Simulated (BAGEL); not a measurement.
**HF/6-31G(d) (density fitting with qzvpp-jkfit, spherical functions) run of GeH2O2 (SMILES [OH][Ge][OH])**

What is the vertical singlet–triplet gap of GeH2O2 at HF/6-31G* (density fitting with qzvpp-jkfit, spherical functions)? 

Program for the calculation: BAGEL 1.2.2.

5 further runs of the same task are left out: 4 that didn't finish, 1 set aside as unsound or not needed.

### Step 1. Starting point

The species is GeH2O2 (5 atoms), meant as a singlet with charge 0. As SMILES, `[OH][Ge][OH]`. The shape is that of a PBE0-D4/def2-TZVP optimisation. This is one conformer, not always the lowest.

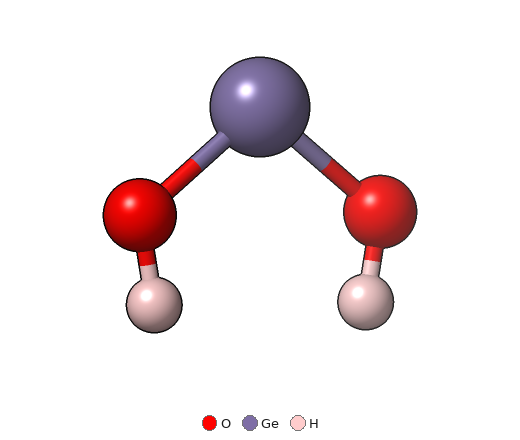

Viewed from a chosen angle; oxygen red, germanium purple, hydrogen pink.

### Step 2. A single-point energy at HF/6-31G(d) (density fitting with qzvpp-jkfit, spherical functions)

Contents of job.json:

```json
{ "bagel": [

{
  "title": "molecule",
  "basis": "6-31gs.json",
  "df_basis": "qzvpp-jkfit",
  "angstrom": true,
  "geometry": [
    { "atom": "O", "xyz": [      -1.341000,      -0.099500,      -0.377400 ] },
    { "atom": "Ge", "xyz": [      -0.316400,      -0.895800,       0.855300 ] },
    { "atom": "O", "xyz": [       1.281900,      -0.142300,       0.570200 ] },
    { "atom": "H", "xyz": [      -0.940900,       0.550800,      -0.961500 ] },
    { "atom": "H", "xyz": [       1.366400,       0.513200,      -0.127900 ] }
  ]
},

{ "title": "hf" },

{ "title": "print", "file": "orbitals.molden", "orbitals": true }

]}
```

The basis set 6-31G* is read from a file made from the Basis Set Exchange's data (not shown).

Run with:

```sh
$ BAGEL_NUM_THREADS=1 BAGEL job.json > job.out
```

The program printed:

```text
* using 1 threads per process

  ===============================================================
  ===============================================================

  *** Geometry ***

  { "atom" : "O", "xyz" : [     -2.534123,     -0.188028,     -0.713183 ] },
  { "atom" : "Ge", "xyz" : [     -0.597909,     -1.692817,      1.616283 ] },
  { "atom" : "O", "xyz" : [      2.422440,     -0.268908,      1.077522 ] },
  { "atom" : "H", "xyz" : [     -1.778043,      1.040861,     -1.816972 ] },
  { "atom" : "H", "xyz" : [      2.582122,      0.969807,     -0.241696 ] },

  Number of auxiliary basis functions:      456

  Since a DF basis is specified, we compute 2- and 3-index integrals:
    o Being stored without compression. Storage requirement is 0.015 GB

  Number of basis functions:       64
  Number of electrons      :       50

    * METHOD: MOLECULE                             0.20

  *** RHF ***

  === Nuclear Repulsion ===
   189.6620836180

      * DIIS with orbital gradients will be used.

  === RHF iteration (6-31gs.json) ===
      0      -2225.67395473          0.03147437           0.04
      1      -2225.83504539          0.02346732           0.04
      2      -2225.99224993          0.00148430           0.04
      3      -2225.99364112          0.00058702           0.04
      4      -2225.99378559          0.00017226           0.04
      5      -2225.99380832          0.00005220           0.04
      6      -2225.99381146          0.00001600           0.04
      7      -2225.99381176          0.00000314           0.04
      8      -2225.99381177          0.00000090           0.04
      9      -2225.99381177          0.00000040           0.04
     10      -2225.99381177          0.00000009           0.04
     11      -2225.99381177          0.00000002           0.04
     12      -2225.99381177          0.00000001           0.04
    * SCF iteration converged.

    * Permanent dipole moment:
           (   -0.192679,    -0.518110,     0.510092) a.u.

    * METHOD: HF                                   0.71

    * METHOD: PRINT                                0.01

  ===============================================================
```

It took 1.1 s on 1 thread of Arm Neoverse V1, shared host; peak memory 0.093 GiB.

### Step 3. The triplet, same level

Contents of input.json:

```json
{ "bagel" : [

{
  "title" : "molecule",
  "basis" : "6-31gs.json",
  "df_basis" : "qzvpp-jkfit",
  "angstrom" : "true",
  "geometry" : [
    { "atom" : "O", "xyz" : [   -1.341000,   -0.099500,   -0.377400 ] },
    { "atom" : "Ge", "xyz" : [   -0.316400,   -0.895800,    0.855300 ] },
    { "atom" : "O", "xyz" : [    1.281900,   -0.142300,    0.570200 ] },
    { "atom" : "H", "xyz" : [   -0.940900,    0.550800,   -0.961500 ] },
    { "atom" : "H", "xyz" : [    1.366400,    0.513200,   -0.127900 ] }
  ]
},
{
  "title" : "uhf",
  "nopen" : 2
},
{
  "title" : "print",
  "file" : "orbitals.molden",
  "orbitals" : "true"
}

]}
```

The basis set 6-31G* is read from a file made from the Basis Set Exchange's data (not shown).

Run with:

```sh
$ BAGEL_NUM_THREADS=1 BAGEL input.json > input.out
```

The program printed:

```text
* using 1 threads per process

  ===============================================================
  ===============================================================

  *** Geometry ***

  { "atom" : "O", "xyz" : [     -2.534123,     -0.188028,     -0.713183 ] },
  { "atom" : "Ge", "xyz" : [     -0.597909,     -1.692817,      1.616283 ] },
  { "atom" : "O", "xyz" : [      2.422440,     -0.268908,      1.077522 ] },
  { "atom" : "H", "xyz" : [     -1.778043,      1.040861,     -1.816972 ] },
  { "atom" : "H", "xyz" : [      2.582122,      0.969807,     -0.241696 ] },

  Number of auxiliary basis functions:      456

  Since a DF basis is specified, we compute 2- and 3-index integrals:
    o Being stored without compression. Storage requirement is 0.015 GB

  Number of basis functions:       64
  Number of electrons      :       50

    * METHOD: MOLECULE                             0.20

  *** Open-shell HF ***

  === Nuclear Repulsion ===
   189.6620836180

      * DIIS with orbital gradients will be used.

  === UHF iteration (6-31gs.json) ===
      0      -2225.58886302          0.05728971           0.09
      1      -2225.76217662          0.03930835           0.09
      2      -2225.83242212          0.02655402           0.09
      3      -2225.88497001          0.00133473           0.09
      4      -2225.88570103          0.00064195           0.09
      5      -2225.88585602          0.00019605           0.09
      6      -2225.88590179          0.00006650           0.09
      7      -2225.88591137          0.00002318           0.08
      8      -2225.88591383          0.00000824           0.09
      9      -2225.88591432          0.00000394           0.09
     10      -2225.88591445          0.00000148           0.09
     11      -2225.88591446          0.00000071           0.09
     12      -2225.88591446          0.00000019           0.09
     13      -2225.88591446          0.00000007           0.09
     14      -2225.88591446          0.00000004           0.09
     15      -2225.88591446          0.00000002           0.09
     16      -2225.88591446          0.00000001           0.09
    * SCF iteration converged.

    * S^2 (UHF) is 2.0048

    * Permanent dipole moment:
           (   -0.048342,    -0.128895,     0.128115) a.u.

    * METHOD: UHF                                  1.67

    * METHOD: PRINT                                0.01

  ===============================================================
```

Run time: 2 s. Hardware: 1 thread of Arm Neoverse V1, shared host; peak memory 0.093 GiB.

### Step 4. Outcome

At HF/6-31G* (density fitting with qzvpp-jkfit, spherical functions):

| quantity | value |
| --- | --- |
| singlet: total energy | -2225.99381 Eh |
| singlet: dipole moment | 1.91 D |
| singlet: HOMO energy | -10.36 eV |
| singlet: LUMO energy | 1.54 eV |
| singlet: HOMO–LUMO gap | 11.90 eV |
| triplet: total energy | -2225.88591 Eh |
| triplet: dipole moment | 0.48 D |
| triplet: ⟨S²⟩ | 2.005 |
| vertical energy of the triplet above the singlet | 2.936 eV |

What this shows: At this shape the triplet lies 2.94 eV (68 kcal/mol) above the singlet.
